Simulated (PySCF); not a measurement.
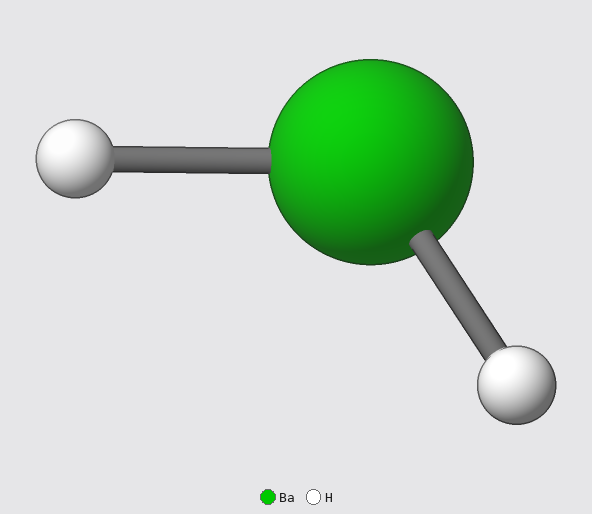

The picture shows a molecular structure as a ball-and-stick model.

Computed geometry: PBE0/x2c-TZVP (spin-free X2C) optimisation.

Count the atoms of each element.

Answer. BaH2, 3 atoms: 1 barium and 2 hydrogen.

How many bonds of each kind are drawn?

Answer. 2 Ba–H. Sticks follow a distance rule.

Give the symmetry (Schoenflies symbol).

Answer. C2v.

The parts below concern this one geometry. Atoms keep their numbers from picture to picture.

Shape

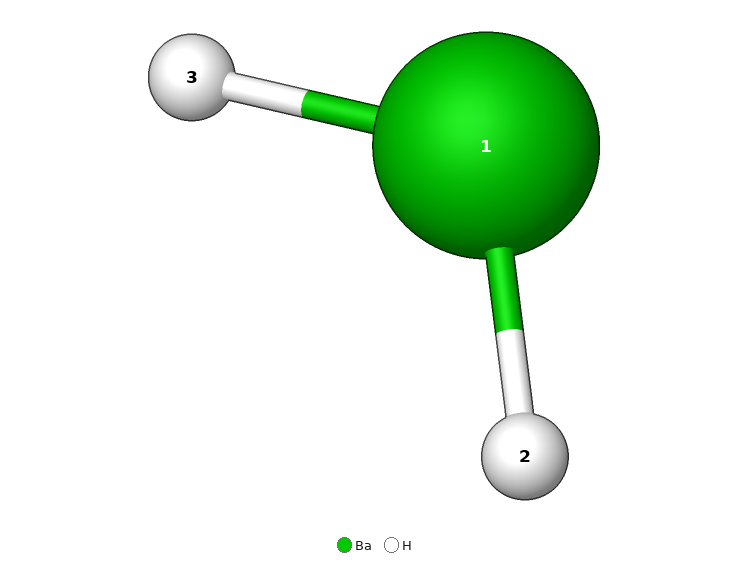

The atoms are numbered.

Give the bond lengths.

```json
{"bond": "Ba1–H2", "length (Å)": "2.255"}
{"bond": "Ba1–H3", "length (Å)": "2.255"}
```

Vibrations

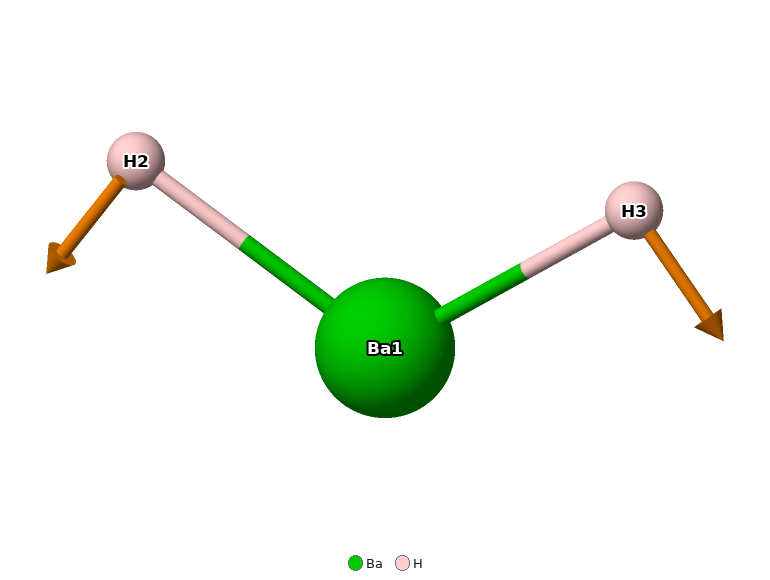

The arrows show one normal mode. Harmonic vibrations computed with RKS-based PBE0, Ba x2c-TZVPall, H x2c-TZVPall; spin-free X2C-1e, Gaussian nucleus; density fitting (PySCF 2.14.0) at a stationary point of the same level.

Describe the motion.

Answer. Mostly H–Ba–H bending.

Estimate its harmonic wavenumber.

Answer. 389 cm⁻¹, symmetry a1 in C2v, infrared intensity 190 km/mol; it is mode 1 of 3 counted from the lowest.

Charges

The questions are on atomic polar tensor charges. Level of theory: RKS-based PBE0, Ba x2c-TZVPall, H x2c-TZVPall; spin-free X2C-1e, Gaussian nucleus; density fitting (PySCF 2.14.0).

List the atomic polar tensor charges.

```tsv
atom	value (e)
Ba1	1.31
H2	−0.66
H3	−0.66
```

Dipole moment

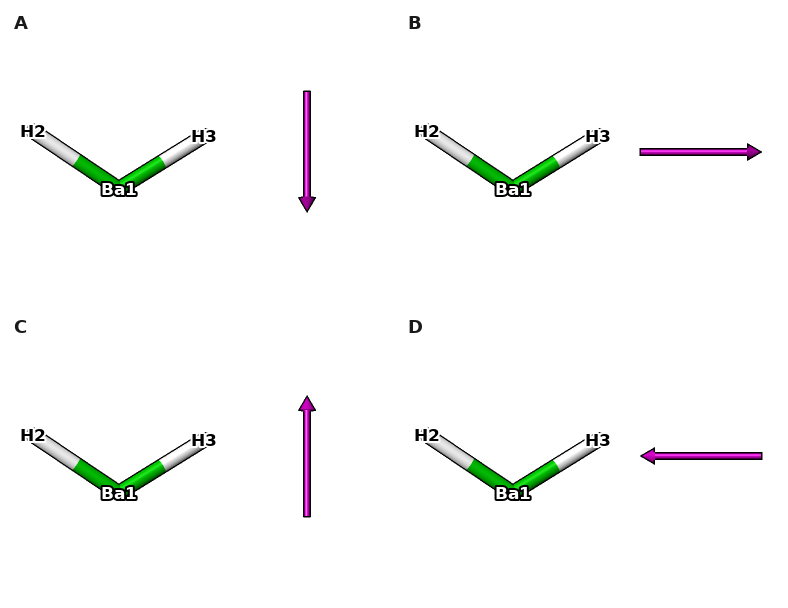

The same molecule four times, each with an arrow. Method: RKS-based PBE0, Ba x2c-TZVPall, H x2c-TZVPall; spin-free X2C-1e, Gaussian nucleus; density fitting (PySCF 2.14.0).

Which arrow points along the dipole moment, from the negative to the positive end?

Answer. A. The dipole moment is 6.91 D; it points from the side of H2, H3 to the side of Ba1 (the outermost atoms at the two ends).

Timing: the PySCF run behind this (3 atoms in its input) needed 9.9 s of wall time on 4 threads (processor not recorded).
